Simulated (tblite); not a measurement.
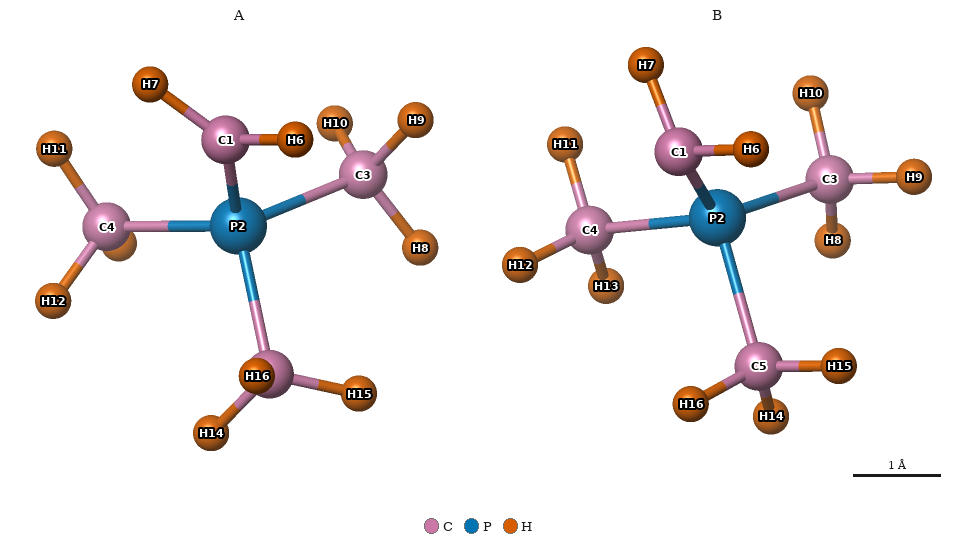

Two geometries of C4H11P, drawn at one scale. One is the start of a relaxation, the other its converged end. A ball-and-stick model, seen at a tilt.

The calculation used tblite, GFN2-xTB geometry optimisation, gas phase. 

Which one is relaxed?

Answer. Structure B is the relaxed one. The energy falls by 93.8 kJ/mol in 110 geometry steps. H8 moves most after the best rigid fit: 1.04 Å. By element the largest moves are H 1.04 Å, C 0.47 Å, P 0.19 Å. Some distances before and after: C1–P2 1.628 → 1.703 Å, P2–C3 1.820 → 1.886 Å, C4–H12 1.134 → 1.088 Å, C3–H9 1.124 → 1.090 Å. Bond angles that change, for instance: C1–P2–C3 106.0° → 131.3°, C3–P2–C4 113.6° → 100.3°, P2–C1–H7 122.4° → 111.0°. Among other motions, groups turn about P2–C5 by about 50°, P2–C3 by about 40°.
